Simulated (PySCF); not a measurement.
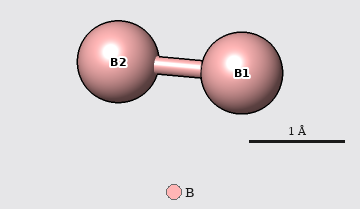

Fig. 1: The structure as given in the input (ball-and-stick view, seen at a tilt; atoms are numbered from 1 in the order of the input). Bond lengths as drawn: B–B 1.37 Å.

Run report: B₂ (charge +1), geometry relaxation

System: B₂, charge +1, multiplicity 2.
Method: B3LYP/6-31G*, UKS (PySCF 2.14.0).

The atoms were displaced at random from an optimised geometry. The geometry is that of the parent species in another charge or spin state. Figures and captions count atoms from 1; the log counts them from 0 in places.

**Input (calc.py)**
```python
from pyscf import gto, dft, symm
from pyscf.hessian import thermo
from pyscf.geomopt.geometric_solver import kernel as optimise

mol = gto.M(
    atom='''
B   -0.016398  -0.038226   0.037329
B    0.028557   0.018509   1.402784
''',
    spin=1,
    verbose=3,
    basis='6-31g*',
    max_memory=1860,
    charge=1,
)

mf = dft.UKS(mol)
mf.xc = 'b3lyp'
mf.conv_tol = 1e-10
mf.grids.level = 4
mf = mf.newton()
converged, mol_eq = optimise(mf, maxsteps=80)
print('converged:', converged)
print(mol_eq.tostring())

mf.reset(mol_eq)
mol = mol_eq
mf.kernel()
etot = mf.e_tot
print('E = %.10f Eh' % etot)
hess = mf.Hessian().kernel()
modes = thermo.harmonic_analysis(mol, hess)
thermo.dump_normal_mode(mol, modes)
symm.geom.TOLERANCE = 1e-3  # for the symmetry number
th = thermo.thermo(mf, modes['freq_au'], 298.15, 101325)
thermo.dump_thermo(mol, th)
```

Run on 1 thread of Intel Xeon (Granite Rapids), 64 GiB of memory available, shared host.

Run as:
```bash
OMP_NUM_THREADS=1 python calc.py
```

**Log**
```
#|     Arguments passed to driver run_optimizer():      |#
customengine              <pyscf.geomopt.geometric_solver.PySCFEngine object>
maxiter                   80
----------------------------------------------------------
Custom engine selected.
Bonds will be generated from interatomic distances less than 1.20 times sum of covalent radii
6 internal coordinates being used (instead of 6 Cartesians)
Internal coordinate system (atoms numbered from 1):
Distance 1-2
Translation-X 1-2
Translation-Y 1-2
Translation-Z 1-2
Rotation-A 1-2
Rotation-B 1-2
Rotation-C 1-2
<class 'geometric.internal.Distance'> : 1
<class 'geometric.internal.TranslationX'> : 1
<class 'geometric.internal.TranslationY'> : 1
<class 'geometric.internal.TranslationZ'> : 1
<class 'geometric.internal.RotationA'> : 1
<class 'geometric.internal.RotationB'> : 1
<class 'geometric.internal.RotationC'> : 1
> ===== Optimization Info: ====
> Job type: Energy minimization
> Maximum number of optimization cycles: 80
> Initial / maximum trust radius (Angstrom): 0.100 / 0.300
> Convergence Criteria:
> Will converge when all 5 criteria are reached:
>  |Delta-E| < 1.00e-06
>  RMS-Grad  < 3.00e-04
>  Max-Grad  < 4.50e-04
>  RMS-Disp  < 1.20e-03
>  Max-Disp  < 1.80e-03
> === End Optimization Info ===

Geometry optimization cycle 1
Cartesian coordinates (Angstrom)
 Atom        New coordinates             dX        dY        dZ
   B  -0.016398  -0.038226   0.037329    0.000000  0.000000  0.000000
   B   0.028557   0.018509   1.402784    0.000000  0.000000  0.000000

WARN: Mole.unit (angstrom) is changed to Bohr

WARN: HOMO -0.222231656277624 >= LUMO -0.222231656277624

converged SCF energy = -48.9830992251586  <S^2> = 0.75191171  2S+1 = 2.0019108
--------------- SecondOrderUKS_Scanner gradients ---------------
         x                y                z
0 B     0.0095354302     0.0120341937     0.2896291600
1 B    -0.0095354302    -0.0120341937    -0.2896291600
----------------------------------------------
cycle 1: E = -48.9830992252  dE = -48.9831  norm(grad) = 0.410173
Step    0 : Gradient = 2.900e-01/2.900e-01 (rms/max) Energy = -48.9830992252
Hessian Eigenvalues: 5.00000e-02 5.00000e-02 5.00000e-02 ... 5.00000e-02 5.00000e-02 5.14849e-01

Geometry optimization cycle 2
Cartesian coordinates (Angstrom)
 Atom        New coordinates             dX        dY        dZ
   B  -0.019685  -0.042375  -0.062531   -0.003287 -0.004149 -0.099860
   B   0.031844   0.022658   1.502644    0.003287  0.004149  0.099860
converged SCF energy = -49.0499115724721  <S^2> = 0.75213512  2S+1 = 2.002134
--------------- SecondOrderUKS_Scanner gradients ---------------
         x                y                z
0 B     0.0030093667     0.0037978526     0.0914079856
1 B    -0.0030093667    -0.0037978526    -0.0914079856
----------------------------------------------
cycle 2: E = -49.0499115725  dE = -0.0668123  norm(grad) = 0.129452
Step    1 : Displace = 1.000e-01/1.000e-01 (rms/max) Trust = 1.000e-01 (=) Grad = 9.154e-02/9.154e-02 (rms/max) E (change) = -49.0499115725 (-6.681e-02) Quality = 0.917
Hessian Eigenvalues: 5.00000e-02 5.00000e-02 5.00000e-02 ... 5.00000e-02 5.00000e-02 5.25207e-01

Geometry optimization cycle 3
Cartesian coordinates (Angstrom)
 Atom        New coordinates             dX        dY        dZ
   B  -0.021200  -0.044280  -0.108581   -0.001515 -0.001905 -0.046050
   B   0.033359   0.024563   1.548694    0.001515  0.001905  0.046050
converged SCF energy = -49.0615041807722  <S^2> = 0.75224852  2S+1 = 2.0022473
--------------- SecondOrderUKS_Scanner gradients ---------------
         x                y                z
0 B     0.0014743171     0.0018602040     0.0447838894
1 B    -0.0014743171    -0.0018602040    -0.0447838894
----------------------------------------------
cycle 3: E = -49.0615041808  dE = -0.0115926  norm(grad) = 0.0634229
Step    2 : Displace = 4.611e-02/4.611e-02 (rms/max) Trust = 1.414e-01 (+) Grad = 4.485e-02/4.485e-02 (rms/max) E (change) = -49.0615041808 (-1.159e-02) Quality = 1.453
Hessian Eigenvalues: 5.00000e-02 5.00000e-02 5.00000e-02 ... 5.00000e-02 5.00000e-02 2.67890e-01

Geometry optimization cycle 4
Cartesian coordinates (Angstrom)
 Atom        New coordinates             dX        dY        dZ
   B  -0.022655  -0.046107  -0.152813   -0.001454 -0.001827 -0.044232
   B   0.034814   0.026390   1.592926    0.001454  0.001827  0.044232
converged SCF energy = -49.0664170800938  <S^2> = 0.75234431  2S+1 = 2.0023429
--------------- SecondOrderUKS_Scanner gradients ---------------
         x                y                z
0 B     0.0005265493     0.0006642289     0.0159958197
1 B    -0.0005265493    -0.0006642289    -0.0159958197
----------------------------------------------
cycle 4: E = -49.0664170801  dE = -0.0049129  norm(grad) = 0.0226532
Step    3 : Displace = 4.429e-02/4.429e-02 (rms/max) Trust = 2.000e-01 (+) Grad = 1.602e-02/1.602e-02 (rms/max) E (change) = -49.0664170801 (-4.913e-03) Quality = 1.309
Hessian Eigenvalues: 5.00000e-02 5.00000e-02 5.00000e-02 ... 5.00000e-02 5.00000e-02 1.72206e-01

Geometry optimization cycle 5
Cartesian coordinates (Angstrom)
 Atom        New coordinates             dX        dY        dZ
   B  -0.023462  -0.047122  -0.177390   -0.000807 -0.001015 -0.024577
   B   0.035621   0.027405   1.617503    0.000807  0.001015  0.024577
converged SCF energy = -49.0673704635262  <S^2> = 0.75238668  2S+1 = 2.0023853
--------------- SecondOrderUKS_Scanner gradients ---------------
         x                y                z
0 B     0.0001639139     0.0002067773     0.0049800852
1 B    -0.0001639139    -0.0002067773    -0.0049800852
----------------------------------------------
cycle 5: E = -49.0673704635  dE = -0.000953383  norm(grad) = 0.00705278
Step    4 : Displace = 2.461e-02/2.461e-02 (rms/max) Trust = 2.828e-01 (+) Grad = 4.987e-03/4.987e-03 (rms/max) E (change) = -49.0673704635 (-9.534e-04) Quality = 1.280
Hessian Eigenvalues: 5.00000e-02 5.00000e-02 5.00000e-02 ... 5.00000e-02 5.00000e-02 1.18592e-01

Geometry optimization cycle 6
Cartesian coordinates (Angstrom)
 Atom        New coordinates             dX        dY        dZ
   B  -0.023826  -0.047581  -0.188502   -0.000364 -0.000459 -0.011111
   B   0.035985   0.027864   1.628615    0.000364  0.000459  0.011111
converged SCF energy = -49.0674931220135  <S^2> = 0.7524026  2S+1 = 2.0024012
--------------- SecondOrderUKS_Scanner gradients ---------------
         x                y                z
0 B     0.0000307483     0.0000388182     0.0009345315
1 B    -0.0000307483    -0.0000388182    -0.0009345315
----------------------------------------------
cycle 6: E = -49.067493122  dE = -0.000122658  norm(grad) = 0.00132348
Step    5 : Displace = 1.113e-02/1.113e-02 (rms/max) Trust = 3.000e-01 (+) Grad = 9.358e-04/9.358e-04 (rms/max) E (change) = -49.0674931220 (-1.227e-04) Quality = 1.170
Hessian Eigenvalues: 5.00000e-02 5.00000e-02 5.00000e-02 ... 5.00000e-02 5.00000e-02 9.63377e-02

Geometry optimization cycle 7
Cartesian coordinates (Angstrom)
 Atom        New coordinates             dX        dY        dZ
   B  -0.023910  -0.047688  -0.191068   -0.000084 -0.000107 -0.002567
   B   0.036069   0.027971   1.631181    0.000084  0.000107  0.002567
converged SCF energy = -49.0674980082486  <S^2> = 0.75240604  2S+1 = 2.0024046
--------------- SecondOrderUKS_Scanner gradients ---------------
         x                y                z
0 B     0.0000024353     0.0000031060     0.0000743131
1 B    -0.0000024353    -0.0000031060    -0.0000743131
----------------------------------------------
cycle 7: E = -49.0674980082  dE = -4.88624e-06  norm(grad) = 0.000105243
Step    6 : Displace = 2.570e-03/2.570e-03 (rms/max) Trust = 3.000e-01 (=) Grad = 7.442e-05/7.442e-05 (rms/max) E (change) = -49.0674980082 (-4.886e-06) Quality = 1.075
Hessian Eigenvalues: 5.00000e-02 5.00000e-02 5.00000e-02 ... 5.00000e-02 5.00000e-02 8.86769e-02

Geometry optimization cycle 8
Cartesian coordinates (Angstrom)
 Atom        New coordinates             dX        dY        dZ
   B  -0.023917  -0.047698  -0.191290   -0.000007 -0.000010 -0.000222
   B   0.036076   0.027981   1.631403    0.000007  0.000010  0.000222
converged SCF energy = -49.067498040103  <S^2> = 0.75240619  2S+1 = 2.0024047
--------------- SecondOrderUKS_Scanner gradients ---------------
         x                y                z
0 B     0.0000000306     0.0000000723     0.0000012480
1 B    -0.0000000306    -0.0000000723    -0.0000012480
----------------------------------------------
cycle 8: E = -49.0674980401  dE = -3.18544e-08  norm(grad) = 1.76839e-06
```

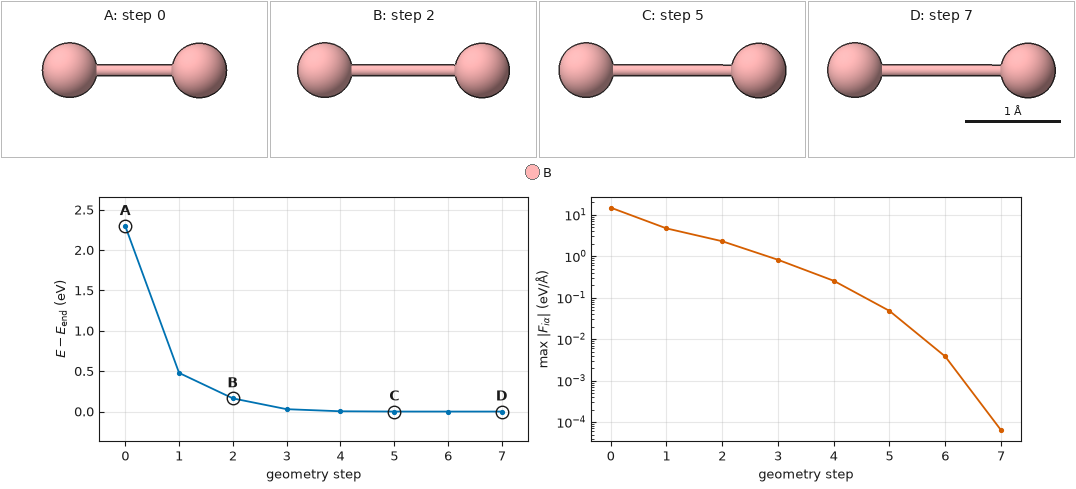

Fig. 2: Frames of the relaxation (ball-and-stick view, seen on its broad side) above the curves, on which the letters mark them (steps are counted from 0).

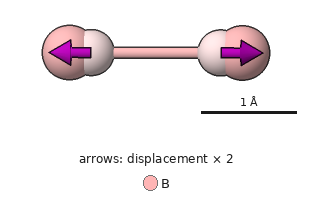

Fig. 3: Start (faint) and end (solid) with the displacements as pink arrows, magnified 2 times (ball-and-stick view, seen on its broad side). The two geometries are laid on each other by the best rigid fit. Over 7 geometry steps the energy falls by 2.297 eV. The largest force component goes from 15 to under 0.0001 eV/Å. The largest moves after the best rigid fit, 0.23 Å, are those of B1 and B2. Among the contacts that change: B1–B2 1.367 → 1.825 Å. (Atoms are counted from 1 in the order of the input.)

```
Step    7 : Displace = 2.220e-04/2.220e-04 (rms/max) Trust = 3.000e-01 (=) Grad = 1.250e-06/1.250e-06 (rms/max) E (change) = -49.0674980401 (-3.185e-08) Quality = 1.020
Hessian Eigenvalues: 5.00000e-02 5.00000e-02 5.00000e-02 ... 5.00000e-02 5.00000e-02 8.86769e-02
Converged! =D

converged: True
B          -0.02391697       -0.04769791       -0.19128992
B           0.03607597        0.02798091        1.63140292

WARN: HOMO -0.147924931355168 >= LUMO -0.147924931355168

converged SCF energy = -49.0674980412192  <S^2> = 0.75240602  2S+1 = 2.0024046
E = -49.0674980412 Eh
Mode                                 0
Irrep
Freq [cm^-1]                      652.3913
Reduced mass [au]                  10.8100
Force const [Dyne/A]                2.7108
Char temp [K]                     938.6458
Normal mode                   x     y     z
       0   B                 0.01  0.01  0.21
       1   B                -0.01 -0.01 -0.21
temperature 298.1500 [K]
pressure 101325.00 [Pa]
Rotational constants [GHz] inf 28.06578 28.06578
Symmetry number 2
Zero-point energy (ZPE) 0.00149 [Eh]   3902.166 [J/mol]
                           tot       elec      trans        rot        vib
Entropy [J/mol/K]       201.828      5.763    147.079     47.447      1.539
Cv [J/mol/K]             24.648      0.000     12.472      8.314      3.862
Cp [J/mol/K]             32.963      0.000     20.786      8.314      3.862
Internal energy [J/mol]                      3718.434   2478.956   4252.217
Internal energy [Eh]   -49.06352  -49.06750
Enthalpy [J/mol]                             6197.391   2478.956   4252.217
Enthalpy [Eh]          -49.06257
Gibbs free energy [J/mol]                  -37654.226 -11667.481   3793.398
Gibbs free energy [Eh] -49.08549
```

**Trajectory as extended XYZ (Å, eV, eV/Å), 8 frames, from step=0 to step=7**
```
2
Properties=species:S:1:pos:R:3:forces:R:3 step=0 energy=-1332.89803
B    -0.0164   -0.0382    0.0373   -0.4903  -0.6188 -14.8933
B     0.0286    0.0185    1.4028    0.4903   0.6188  14.8933
2
Properties=species:S:1:pos:R:3:forces:R:3 step=1 energy=-1334.71609
B    -0.0197   -0.0424   -0.0625   -0.1547  -0.1953  -4.7004
B     0.0318    0.0227    1.5026    0.1547   0.1953   4.7004
2
Properties=species:S:1:pos:R:3:forces:R:3 step=2 energy=-1335.03154
B    -0.0212   -0.0443   -0.1086   -0.0758  -0.0957  -2.3029
B     0.0334    0.0246    1.5487    0.0758   0.0957   2.3029
2
Properties=species:S:1:pos:R:3:forces:R:3 step=3 energy=-1335.16523
B    -0.0227   -0.0461   -0.1528   -0.0271  -0.0342  -0.8225
B     0.0348    0.0264    1.5929    0.0271   0.0342   0.8225
2
Properties=species:S:1:pos:R:3:forces:R:3 step=4 energy=-1335.19117
B    -0.0235   -0.0471   -0.1774   -0.0084  -0.0106  -0.2561
B     0.0356    0.0274    1.6175    0.0084   0.0106   0.2561
2
Properties=species:S:1:pos:R:3:forces:R:3 step=5 energy=-1335.19451
B    -0.0238   -0.0476   -0.1885   -0.0016  -0.0020  -0.0481
B     0.0360    0.0279    1.6286    0.0016   0.0020   0.0481
2
Properties=species:S:1:pos:R:3:forces:R:3 step=6 energy=-1335.19464
B    -0.0239   -0.0477   -0.1911   -0.0001  -0.0002  -0.0038
B     0.0361    0.0280    1.6312    0.0001   0.0002   0.0038
2
Properties=species:S:1:pos:R:3:forces:R:3 step=7 energy=-1335.19464
B    -0.0239   -0.0477   -0.1913    0.0000   0.0000  -0.0001
B     0.0361    0.0280    1.6314    0.0000   0.0000   0.0001
```

**Key numbers**

- outcome: converged
- total energy: −49.067498 hartree
- basis functions: 28
- ⟨S²⟩: 0.752
- zero-point energy: 0.001486 hartree
- wavenumbers, lowest and highest: 652 cm⁻¹
- wall time: 25 s
- peak memory: 0.52 GiB

**Remarks**

The record of the run, not the program, notes: dipole of an ion depends on the origin.
